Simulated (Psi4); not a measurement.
Single-point calculation, with input and output: CH$_{2}$NOSn

System: CH$_{2}$NOSn, multiplicity 2.
Method: MP2/def2-SVP, UHF, core potentials def2 (Psi4 1.11).

A bond length was changed on purpose from its optimised value.

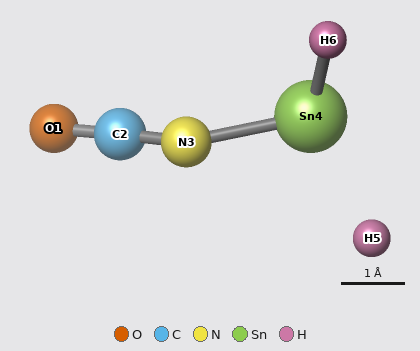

**Figure 1.** The structure as given in the input (ball-and-stick view, seen at a tilt; atoms are numbered from 1 in the order of the input). Sticks mark near contacts. Bond lengths as drawn: C–N 1.20 Å, C–O 1.17 Å, H–Sn 1.72 Å and N–Sn 2.03 Å.

Results in brief

| quantity | value |
| --- | --- |
| outcome | converged |
| total energy | −382.062368 hartree |
| SCF energy | −381.512023 hartree |
| MP2 energy | −382.062368 hartree |
| correlation energy | −0.550345 hartree |
| basis functions | 78 |
| ⟨S²⟩ | 0.858 |
| hardware | 1 thread of AMD EPYC (Zen 5), 24 GiB of memory available, shared host |
| wall time | 3.3 s |
| peak memory | 0.35 GiB |

Further notes kept with the run: spin contaminated. ⟨S²⟩ is 0.86 against 0.75 for a pure state: the solution is spin-contaminated.

Input (job.dat)
```
memory 2200 MB

molecule {
  0 2
  O      2.63071797    -4.46283013     3.12311824
  C      1.68415416    -2.70821942     2.17315292
  N      0.81336836    -0.84872891     1.21128232
  Sn    -2.35589132     0.55666040    -0.42389770
  H     -0.89686402     2.45494321    -3.90625287
  H     -3.47952248     2.69696421     1.75344475
  units bohr
  symmetry c1
}

set basis def2-SVP
set reference uhf
set puream true
set e_convergence 1e-09
set d_convergence 1e-08
set scf_type pk
set num_frozen_docc 7
set mp2_type conv
set maxiter 100

result, w = energy('mp2', return_wfn=True)
```

Launched with:
```bash
psi4 job.dat job.out -n 1
```

The program's output
```
Psi4 1.11 release

   => Loading Basis Set <=

    Name: DEF2-SVP
    Role: ORBITAL
    Keyword: BASIS

    !!!  WARNING: ECP capability is in beta. Please check occupations closely.  !!!

         ---------------------------------------------------------
                                   SCF
                              UHF Reference
                        1 Threads,   2098 MiB Core
         ---------------------------------------------------------

  ==> Geometry <==

    Molecular point group: c1
    Full point group: C1

    Geometry (in Bohr), charge = 0, multiplicity = 2:

       Center              X                  Y                   Z               Mass
    ------------   -----------------  -----------------  -----------------  -----------------
         O            3.931443823852    -4.195442885421     2.879105220170    15.994914619570
         C            2.984880013852    -2.440832175421     1.929139900170    12.000000000000
         N            2.114094213852    -0.581341665421     0.967269300170    14.003074004430
         SN          -1.055165466148     0.824047644579    -0.667910719830   119.902201630000
         H            0.403861833852     2.722330454579    -4.150265889830     1.007825032230
         H           -2.178796626148     2.964351454579     1.509431730170     1.007825032230

  Running in c1 symmetry.

  Rotational constants: A =      1.40919  B =      0.04828  C =      0.04782 [cm^-1]
  Rotational constants: A =  42246.47540  B =   1447.48477  C =   1433.70252 [MHz]
  Nuclear repulsion =  155.524930615842095

  Charge       = 0
  Multiplicity = 2
  Electrons    = 45
  Nalpha       = 23
  Nbeta        = 22

  ==> Algorithm <==

  SCF Algorithm Type is PK.
  DIIS enabled.
  MOM disabled.
  Fractional occupation disabled.
  Guess Type is SAD.
  Energy threshold   = 1.00e-09
  Density threshold  = 1.00e-08
  Integral threshold = 1.00e-12

  ==> Primary Basis <==

  Basis Set: DEF2-SVP
    Blend: DEF2-SVP
    Number of shells: 34
    Number of basis functions: 78
    Number of Cartesian functions: 83
    Spherical Harmonics?: true
    Max angular momentum: 2

  Core potential: DEF2-SVP
    Number of shells: 4
    Number of ECP primitives: 18
    Number of ECP core electrons: 28
    Max angular momentum: 3

  ==> Integral Setup <==

  Using in-core PK algorithm.
   Calculation information:
      Number of atoms:                   6
      Number of AO shells:              34
      Number of primitives:             69
      Number of atomic orbitals:        83
      Number of basis functions:        78

      Integral cutoff                 1.00e-12
      Number of threads:                 1

  Performing in-core PK
  Using 9495642 doubles for integral storage.
  We computed 152000 shell quartets total.
  Whereas there are 177310 unique shell quartets.

  ==> DiskJK: Disk-Based J/K Matrices <==

    J tasked:                  Yes
    K tasked:                  Yes
    wK tasked:                  No
    Memory [MiB]:             1573
    Schwarz Cutoff:          1E-12

  Minimum eigenvalue in the overlap matrix is 3.1007238065E-03.
  Reciprocal condition number of the overlap matrix is 7.5430687299E-04.
    Using symmetric orthogonalization.

  ==> Pre-Iterations <==

  SCF Guess: Superposition of Atomic Densities via on-the-fly atomic UHF (no occupation information).

   -------------------------
    Irrep   Nso     Nmo
   -------------------------
     A         78      78
   -------------------------
    Total      78      78
   -------------------------

  ==> Iterations <==

                        Total Energy        Delta E     RMS |[F,P]|

   @UHF iter SAD:  -379.09327310211523   -3.79093e+02   0.00000e+00
   @UHF iter   1:  -381.39181188402756   -2.29854e+00   6.69562e-03 DIIS/ADIIS
   @UHF iter   2:  -381.46219914573544   -7.03873e-02   4.31132e-03 DIIS/ADIIS
   @UHF iter   3:  -381.50768626535591   -4.54871e-02   5.26437e-04 DIIS/ADIIS
   @UHF iter   4:  -381.50937454241944   -1.68828e-03   2.64080e-04 DIIS/ADIIS
   @UHF iter   5:  -381.50996017052864   -5.85628e-04   1.57054e-04 DIIS/ADIIS
   @UHF iter   6:  -381.51039524300535   -4.35072e-04   1.18669e-04 DIIS/ADIIS
   @UHF iter   7:  -381.51085663629487   -4.61393e-04   1.00442e-04 DIIS/ADIIS
   @UHF iter   8:  -381.51147652607057   -6.19890e-04   7.34800e-05 DIIS
   @UHF iter   9:  -381.51199505776515   -5.18532e-04   2.67013e-05 DIIS
   @UHF iter  10:  -381.51199061530360    4.44246e-06   2.05131e-05 DIIS
   @UHF iter  11:  -381.51201993937997   -2.93241e-05   9.11065e-06 DIIS
   @UHF iter  12:  -381.51202165161027   -1.71223e-06   5.06610e-06 DIIS
   @UHF iter  13:  -381.51202281067083   -1.15906e-06   1.72060e-06 DIIS
   @UHF iter  14:  -381.51202288183362   -7.11628e-08   7.30263e-07 DIIS
   @UHF iter  15:  -381.51202289244793   -1.06143e-08   3.30802e-07 DIIS
   @UHF iter  16:  -381.51202289317575   -7.27823e-10   1.53041e-07 DIIS
   @UHF iter  17:  -381.51202289381501   -6.39261e-10   7.62962e-08 DIIS
   @UHF iter  18:  -381.51202289388561   -7.05995e-11   4.15224e-08 DIIS
   @UHF iter  19:  -381.51202289392279   -3.71756e-11   2.04177e-08 DIIS
   @UHF iter  20:  -381.51202289393012   -7.33280e-12   1.14808e-08 DIIS
   @UHF iter  21:  -381.51202289393262   -2.50111e-12   7.41337e-09 DIIS
  Energy and wave function converged.

  ==> Post-Iterations <==

   @Spin Contamination Metric:   1.079361340E-01
   @S^2 Expected:                7.500000000E-01
   @S^2 Observed:                8.579361340E-01
   @S   Expected:                5.000000000E-01
   @S   Observed:                5.000000000E-01

    Orbital Energies [Eh]
    ---------------------

    Alpha Occupied:

       1A    -20.589788     2A    -15.572553     3A    -11.395572
       4A     -5.910147     5A     -4.101924     6A     -4.097795
       7A     -4.093691     8A     -1.434318     9A     -1.373390
      10A     -1.365741    11A     -1.363161    12A     -1.360530
      13A     -1.358462    14A     -1.216778    15A     -0.753192
      16A     -0.703204    17A     -0.637470    18A     -0.635070
      19A     -0.569525    20A     -0.478615    21A     -0.459090
      22A     -0.429128    23A     -0.349233

    Alpha Virtual:

      24A      0.052893    25A      0.090323    26A      0.139315
      27A      0.199894    28A      0.244392    29A      0.280447
      30A      0.303920    31A      0.334901    32A      0.356728
      33A      0.423796    34A      0.460386    35A      0.497645
      36A      0.504630    37A      0.571748    38A      0.590290
      39A      0.619488    40A      0.684331    41A      0.702723
      42A      0.778582    43A      0.818717    44A      0.924730
      45A      1.057516    46A      1.113403    47A      1.144262
      48A      1.235901    49A      1.283051    50A      1.370230
      51A      1.418392    52A      1.515975    53A      1.648586
      54A      1.689289    55A      1.756845    56A      1.771611
      57A      1.823620    58A      1.825178    59A      1.865503
      60A      1.875723    61A      1.889058    62A      1.964171
      63A      2.115476    64A      2.549160    65A      2.575581
      66A      2.898513    67A      2.921675    68A      3.023296
      69A      3.024021    70A      3.122361    71A      3.726636
      72A      3.810823    73A      3.816576    74A      4.232350
      75A     14.982155    76A     15.193243    77A     15.731339
      78A     52.364087

    Beta Occupied:

       1A    -20.588885     2A    -15.571851     3A    -11.395553
       4A     -5.906982     5A     -4.098298     6A     -4.096676
       7A     -4.092188     8A     -1.432653     9A     -1.371149
      10A     -1.362685    11A     -1.360993    12A     -1.357602
      13A     -1.356460    14A     -1.212660    15A     -0.744939
      16A     -0.698970    17A     -0.636650    18A     -0.629274
      19A     -0.544578    20A     -0.448779    21A     -0.439578
      22A     -0.372725

    Beta Virtual:

      23A     -0.020979    24A      0.093703    25A      0.111382
      26A      0.153559    27A      0.207413    28A      0.244878
      29A      0.288553    30A      0.312455    31A      0.348330
      32A      0.369138    33A      0.433060    34A      0.484423
      35A      0.509532    36A      0.526401    37A      0.586803
      38A      0.600188    39A      0.637361    40A      0.687352
      41A      0.739296    42A      0.818957    43A      0.823579
      44A      0.935915    45A      1.058175    46A      1.117874
      47A      1.145052    48A      1.237255    49A      1.287195
      50A      1.370754    51A      1.422263    52A      1.518998
      53A      1.698608    54A      1.747926    55A      1.775904
      56A      1.787250    57A      1.825350    58A      1.827446
      59A      1.872249    60A      1.879444    61A      1.921797
      62A      1.974869    63A      2.126766    64A      2.551384
      65A      2.578031    66A      2.898503    67A      2.924105
      68A      3.025489    69A      3.026259    70A      3.123150
      71A      3.727078    72A      3.810890    73A      3.818487
      74A      4.232855    75A     14.990397    76A     15.194460
      77A     15.733449    78A     52.365453

    Final Occupation by Irrep:
              A
    DOCC [    22 ]
    SOCC [     1 ]
    NA   [    23 ]
    NB   [    22 ]

  @UHF Final Energy:  -381.51202289393262

   => Energetics <=

    Nuclear Repulsion Energy =            155.5249306158420950
    One-Electron Energy =                -914.1053985833889328
    Two-Electron Energy =                 377.0684450736142139
    Total Energy =                       -381.5120228939326239

  UHF NO Occupations:
  HONO-2 :   21  A 1.9987770
  HONO-1 :   22  A 1.9463060
  HONO-0 :   23  A 1.0000000
  LUNO+0 :   24  A 0.0536940
  LUNO+1 :   25  A 0.0012230
  LUNO+2 :   26  A 0.0003152
  LUNO+3 :   27  A 0.0000600

Computation Completed

Properties will be evaluated at   0.000000,   0.000000,   0.000000 [a0]

Properties computed using the SCF density matrix

 Multipole Moments:

 ------------------------------------------------------------------------------------
     Multipole            Electronic (a.u.)      Nuclear  (a.u.)        Total (a.u.)
 ------------------------------------------------------------------------------------

 L = 1.  Multiply by 2.5417464519 to convert [e a0] to [Debye]
 Dipole X            :        -40.4462445           39.1709151           -1.2753294
 Dipole Y            :         28.9394551          -28.4621977            0.4772574
 Dipole Z            :        -24.4262754           24.0436963           -0.3825791
 Magnitude           :                                                    1.4144279

 ------------------------------------------------------------------------------------

	total time  =          1 seconds =       0.02 minutes
 MINTS: Wrapper to libmints.

   Calculation information:
      Number of threads:                 1
      Number of atoms:                   6
      Number of AO shells:              34
      Number of SO shells:              34
      Number of primitives:             69
      Number of atomic orbitals:        83
      Number of basis functions:        78

      Number of irreps:                  1
      Integral cutoff                 1.00e-12
      Number of functions per irrep: [  78 ]

 OEINTS: Overlap, kinetic, potential, dipole, and quadrupole integrals
         stored in file 35.

      Computing two-electron integrals...done
      Computed 3971561 non-zero two-electron integrals.
        Stored in file 33.

  Module OCC Options:
  ----------------------------------------------------------------------------
  ACTIVE                        => (empty)
  BASIS_RELATIVISTIC            => (empty)
  BENCH                         => (empty)
  CACHELEVEL                    => (empty)
  CCL_ENERGY                    => (empty)
  CC_MAXITER                    => (empty)
  CC_TYPE                       => (empty)
  CEPA_OS_SCALE                 => (empty)
  CEPA_SOS_SCALE                => (empty)
  CEPA_SS_SCALE                 => (empty)
  CEPA_TYPE                     => (empty)
  CI_TYPE                       => (empty)
  CUBEPROP_BASIS_FUNCTIONS      => (empty)
  CUBEPROP_FILEPATH             => (empty)
  CUBEPROP_ISOCONTOUR_THRESHOLD => (empty)
  CUBEPROP_ORBITALS             => (empty)
  CUBEPROP_TASKS                => (empty)
  CUBIC_BASIS_TOLERANCE         => (empty)
  CUBIC_BLOCK_MAX_POINTS        => (empty)
  CUBIC_GRID_OVERAGE            => (empty)
  CUBIC_GRID_SPACING            => (empty)
  CUTOFF                        => (empty)
  DDX                           => (empty)
  DEBUG                         => (empty)
  DERTYPE                       => (empty)
  DF_BASIS_CC                   => (empty)
  DIE_IF_NOT_CONVERGED          => (empty)
  DIIS_MAX_VECS                 => (empty)
  DIIS_MIN_VECS                 => (empty)
  DKH_ORDER                     => (empty)
  DOCC                          => (empty)
  DO_DIIS                       => (empty)
  DO_LEVEL_SHIFT                => (empty)
  DO_SCS                        => (empty)
  DO_SOS                        => (empty)
  E3_SCALE                      => (empty)
  EA_POLES                      => (empty)
  EKT_EA                        => (empty)
  EKT_IP                        => (empty)
  EP_EA_POLES                   => (empty)
  EP_IP_POLES                   => (empty)
  EP_MAXITER                    => (empty)
  EXTERNAL_POTENTIAL_SYMMETRY   => (empty)
  E_CONVERGENCE                 => 1e-09           !
  FREEZE_CORE                   => (empty)
  FREEZE_CORE_POLICY            => (empty)
  FROZEN_DOCC                   => (empty)
  FROZEN_UOCC                   => (empty)
  INTEGRAL_PACKAGE              => (empty)
  IP_POLES                      => (empty)
  LEVEL_SHIFT                   => (empty)
  LITERAL_CFOUR                 => (empty)
  LS_THC_BASIS_TOLERANCE        => (empty)
  LS_THC_DF                     => (empty)
  LS_THC_PRUNING_SCHEME         => (empty)
  LS_THC_RADIAL_POINTS          => (empty)
  LS_THC_SPHERICAL_POINTS       => (empty)
  LS_THC_S_EPSILON              => (empty)
  LS_THC_WEIGHTS_TOLERANCE      => (empty)
  MAT_NUM_COLUMN_PRINT          => (empty)
  MAX_MOGRAD_CONVERGENCE        => (empty)
  MAX_RADIAL_MOMENT             => (empty)
  MBIS_D_CONVERGENCE            => (empty)
  MBIS_MAXITER                  => (empty)
  MBIS_PRUNING_SCHEME           => (empty)
  MBIS_RADIAL_POINTS            => (empty)
  MBIS_SPHERICAL_POINTS         => (empty)
  MOGRAD_DAMPING                => (empty)
  MOLDEN_WITH_VIRTUAL           => (empty)
  MO_MAXITER                    => (empty)
  MO_READ                       => (empty)
  MO_STEP_MAX                   => (empty)
  MO_WRITE                      => (empty)
  MP2_OS_SCALE                  => (empty)
  MP2_SOS_SCALE                 => (empty)
  MP2_SOS_SCALE2                => (empty)
  MP2_SS_SCALE                  => (empty)
  MP2_TYPE                      => CONV            !
  MP_TYPE                       => (empty)
  NAT_ORBS                      => (empty)
  NUM_FROZEN_DOCC               => 7               !
  NUM_FROZEN_UOCC               => (empty)
  NUM_GPUS                      => (empty)
  OCC_ORBS_PRINT                => (empty)
  OEPROP                        => (empty)
  OPT_METHOD                    => (empty)
  ORBITAL_OPTIMIZER_PACKAGE     => (empty)
  ORB_OPT                       => FALSE           !
  ORB_RESP_SOLVER               => (empty)
  ORTH_TYPE                     => (empty)
  OS_SCALE                      => (empty)
  PARENT_SYMMETRY               => (empty)
  PCG_BETA_TYPE                 => (empty)
  PCG_CONVERGENCE               => (empty)
  PCG_MAXITER                   => (empty)
  PCM                           => (empty)
  PE                            => (empty)
  PRINT                         => (empty)
  PRINT_NOONS                   => (empty)
  PROPERTIES                    => (empty)
  PROPERTIES_ORIGIN             => (empty)
  PUREAM                        => TRUE            !
  QC_MODULE                     => (empty)
  RAS1                          => (empty)
  RAS2                          => (empty)
  RAS3                          => (empty)
  RAS4                          => (empty)
  RELATIVISTIC                  => (empty)
  RELAXED                       => (empty)
  REMP_A                        => (empty)
  RESTRICTED_DOCC               => (empty)
  RESTRICTED_UOCC               => (empty)
  RMS_MOGRAD_CONVERGENCE        => (empty)
  R_CONVERGENCE                 => (empty)
  SCF_TYPE                      => PK              !
  SCREENING                     => (empty)
  SCS_TYPE                      => (empty)
  SOCC                          => (empty)
  SOS_TYPE                      => (empty)
  SPIN_SCALE_TYPE               => NONE            !
  SS_SCALE                      => (empty)
  SYMMETRIZE                    => (empty)
  TPDM_ABCD_TYPE                => (empty)
  WFN                           => (empty)
  WFN_TYPE                      => OMP2            !
  WRITER_FILE_LABEL             => (empty)
  ZORA_BASIS_TOLERANCE          => (empty)
  ZORA_NR_DEBUG                 => (empty)
  ZORA_PRUNING_SCHEME           => (empty)
  ZORA_RADIAL_POINTS            => (empty)
  ZORA_SPHERICAL_POINTS         => (empty)

 ==============================================================================
 ==============================================================================
 ==============================================================================

                             MP2

 ==============================================================================
 ==============================================================================
 ==============================================================================

	MO spaces per irreps...

	IRREP   FC   AOCC  BOCC  AVIR    BVIR  FV
	==========================================
	   A     7    16    15    55     56     0
	==========================================

	Computing MP2 energy using SCF MOs (Canonical MP2)...
	==============================================================================
	Nuclear Repulsion Energy (a.u.)    :   155.52493061584209
	SCF Energy (a.u.)                  :  -381.51202289393262
	REF Energy (a.u.)                  :  -381.51202289393262
	Alpha-Alpha Contribution (a.u.)    :    -0.07487671971412
	Alpha-Beta Contribution (a.u.)     :    -0.40241335449294
	Beta-Beta Contribution (a.u.)      :    -0.07305496952646
	Scaled_SS Correlation Energy (a.u.):    -0.04931056308019
	Scaled_OS Correlation Energy (a.u.):    -0.48289602539153
	SCS-MP2 Total Energy (a.u.)        :  -382.04422948240438
	SOS-MP2 Total Energy (a.u.)        :  -381.99491891932416
	SCSN-MP2 Total Energy (a.u.)       :  -381.77238266699601
	SCS-MP2-VDW Total Energy (a.u.)    :  -382.10107783230387
	SOS-PI-MP2 Total Energy (a.u.)     :  -382.07540159022273
	MP2 Correlation Energy (a.u.)      :    -0.55034504373352
	MP2 Total Energy (a.u.)            :  -382.06236793766612
	==============================================================================

	total time  =          1 seconds =       0.02 minutes

    Psi4 run time: 0:00:02.31
```
